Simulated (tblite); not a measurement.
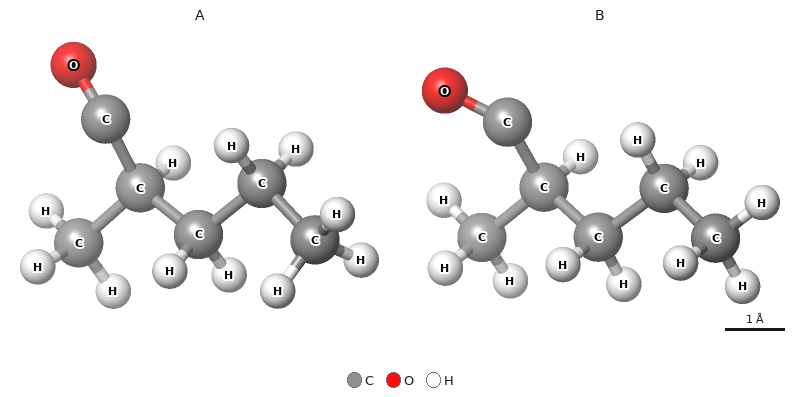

Two geometries of C6H11O (multiplicity 2), drawn at one scale. One is the start of a relaxation, the other its converged end. Style: ball-and-stick. Shown at a tilt.

The calculation used GFN2-xTB geometry optimisation, gas phase (tblite 0.8.0). 

### Which one is relaxed?

Structure B is the relaxed one. Over 109 geometry steps the energy falls by 11.3 kcal/mol. The atom that moves furthest after the best rigid fit is the O atom (0.85 Å). By element the largest moves are O 0.85 Å, H 0.81 Å, C 0.24 Å. Near-neighbour distances that change, for instance: C–O 1.222 → 1.190 Å, C–H 1.117 → 1.092 Å, C–C 1.510 → 1.534 Å, C–C 1.475 → 1.491 Å. Among the angles between lasting bonds that change: C–C–O 123.0° → 132.3°, H–C–H 114.1° → 108.3°, C–C–C 105.9° → 111.7°. Among other motions, groups turn about C–C by about 50°, C–C by about 30°.

Run time: the GFN2-xTB geometry optimisation behind this (18 atoms in its input) needed 0.49 s of wall time on one thread of Arm Neoverse V2, with a peak memory of 0.18 GiB. The host was shared, so the time is rough.
